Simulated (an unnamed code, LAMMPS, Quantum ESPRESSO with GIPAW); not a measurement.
# Si11B2O25: predicting 11B and 29Si parameters site by site

The model is an amorphous boron-doped silica of 38 atoms, Si11B2O25, relaxed by DFT.

```
Si B O
1.0
     8.80400    0.05143    0.10393
     0.05143    8.13465    0.27628
     0.10393    0.27628    7.63959
Si B O
11 2 25
Direct
  0.01782 0.02300 0.65356
  0.92847 0.01463 0.24652
  0.77381 0.49159 0.78428
  0.48086 0.66417 0.85450
  0.27395 0.46266 0.09514
  0.21525 0.33668 0.73661
  0.77181 0.45988 0.40799
  0.19722 0.69473 0.62643
  0.73018 0.85753 0.72977
  0.04151 0.67575 0.27449
  0.46042 0.32593 0.42179
  0.88330 0.30560 0.09933
  0.64590 0.02013 0.40342
  0.81991 0.33616 0.25993
  0.87560 0.62309 0.36317
  0.58585 0.47578 0.40452
  0.80734 0.38889 0.60968
  0.59116 0.50274 0.82956
  0.26617 0.33491 0.94068
  0.85265 0.00164 0.75942
  0.36453 0.32274 0.60719
  0.85961 0.40270 0.94960
  0.10309 0.18462 0.71120
  0.54280 0.14765 0.40511
  0.74275 0.00298 0.26139
  0.96901 0.16341 0.09677
  0.17482 0.70329 0.41472
  0.34189 0.35922 0.26414
  0.99387 0.04175 0.44124
  0.37502 0.69571 0.68211
  0.65184 0.90420 0.54230
  0.10486 0.53537 0.14743
  0.58837 0.82624 0.87266
  0.37687 0.62376 0.03110
  0.12763 0.51519 0.69818
  0.82629 0.68263 0.73662
  0.00818 0.85223 0.16793
  0.11795 0.85672 0.70408
```

Atoms are numbered through the whole cell, in this order.

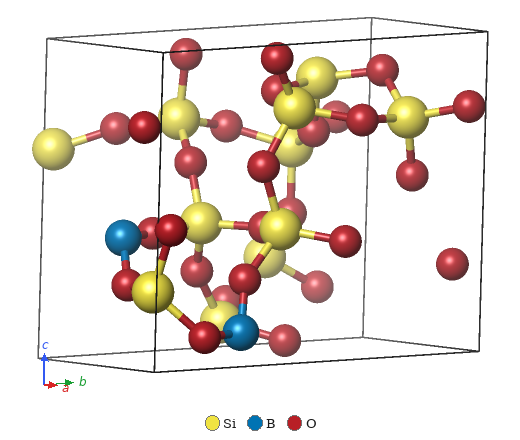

The relaxed model (silicon yellow, boron blue, oxygen red). Bonds to atoms that aren't drawn are left out. Some periodic images of atoms are drawn too.

```tsv
atom	surroundings	further	mean bond (Å)	bridge angle (°)
Si1	Q4	next 4 Si	1.635	149
Si2	Q4	next 2 B, 2 Si	1.639	134
Si3	Q4	next 1 B, 3 Si	1.634	137
Si4	Q4	next 4 Si	1.639	130
Si5	Q4	next 4 Si	1.633	140
Si6	Q4	next 4 Si	1.633	148
Si7	Q4	next 1 B, 3 Si	1.633	136
Si8	Q4	next 4 Si	1.634	138
Si9	Q4	next 1 B, 3 Si	1.638	130
Si10	Q4	next 4 Si	1.636	135
Si11	Q4	next 1 B, 3 Si	1.632	151
B12	B[3]	next 3 Si	1.371	143
B13	B[3]	next 3 Si	1.373	146
```

Q: Estimate the NMR parameters of these atoms (PBE; GIPAW shieldings, PAW field gradients).

Reference lines, from the same functional and files: 11B: δ = (94.1 − σ) / 0.982, zero at BF3·OEt2, fitted to 4 measured sites in BN, Ca(BH4)2, CaB2Si2O8 and Na2Al2B2O7, with a scatter of 0.19 ppm (standard error over the points kept); 29Si: δ = (307.6 − σ) / 1.246, zero at TMS, fitted to 11 measured sites in Al2Si2O5(OH)4, Al2SiO5, BaSiO3, Li2Si2O5, LiAlSi2O6, Mg3Si4O10(OH)2, Na2Si2O5, SiO2 and SrLi2SiO4 and others, with a scatter of 1.4 ppm (standard error over the points kept). Those crystals were relaxed in atoms and cell by the unnamed code on the PAW set used for this model (soft_1). The σ that goes into the lines is σ_iso plus the shape term of a spherical sample, 6.9 ppm here. NaBH4 (an ordered model of a disordered phase, 8 ppm off the line) was left out of the boron fit. The silicon line rests on four-coordinate oxides alone. Of the shifts, some of 29Si (fitted from -108.5 to -68 ppm) lie beyond the fitted range, where the error can exceed the scatter.

σ_iso holds no macroscopic shape term. C_Q is for 11B.

```tsv
atom	σ_iso (ppm)	span (ppm)	δ_iso (ppm)	C_Q (MHz)	η_Q
Si1	440.5	28.4	-112.2	-	-
Si2	423.1	44.3	-98.2	-	-
Si3	430.8	38.7	-104.4	-	-
Si4	418.6	26.1	-94.6	-	-
Si5	429.0	18.9	-103.0	-	-
Si6	437.2	22.5	-109.6	-	-
Si7	425.0	19.7	-99.7	-	-
Si8	428.3	19.2	-102.4	-	-
Si9	420.6	34.4	-96.3	-	-
Si10	422.5	25.3	-97.7	-	-
Si11	443.1	17.3	-114.3	-	-
B12	77.1	13.3	10.3	2.41	0.22
B13	77.1	11.6	10.2	2.53	0.08
```

Over the 11 sites of class Q4, δ_iso falls with the mean bridging angle, by 0.86 ppm for each degree (correlation -0.97). A cell this small, quenched at 10 K/ps, samples local units but gives no reliable shares of them. Strain and the lack of motion tend to raise the couplings of tetrahedral and modifier sites above measured ones. The response used a single k-point, (¼, ¼, ¼). In tests on three oxide cells of about 25 atoms that left errors of 1 to 3.5 ppm on Si and Al, under 1 ppm on B, Li and H and 5 to 12 ppm on O (r.m.s., against a shifted 2×2×2 mesh); other nuclei were not tested. Spans missed by up to 10 ppm on Si and Al and by tens of ppm on O, so none are given for anions.

Measured cost of this study's runs, whether or not they are used above (PBE, Si11B2O25, 38 atoms), on shared hosts:

| program | run | k-mesh | cutoff | hardware | wall time |
| --- | --- | --- | --- | --- | --- |
| unnamed code | SCF and fields at the nuclei | 2×2×2 | 420 eV | 5 threads of Intel Xeon at 2.30GHz | 15 s |

Each time is that of one step. Some steps read the files of earlier runs, which need not all be listed here.

[Logs are printed without paths, hosts, clocks, repeated set-up lines and the standing remarks that a program may print on its own settings, such as how far it seeks lower states.]

[Hosts, paths, dates, database ids (printed as entryN), source tags and the programs' standing remarks are cut or masked in the printed files.]

[Where a shifted k mesh is named, it is that of the shielding runs; field gradients and relaxations by the unnamed code can have run on the unshifted mesh.]

[This study's Quantum ESPRESSO runs used a patched development version (8.0dev).]
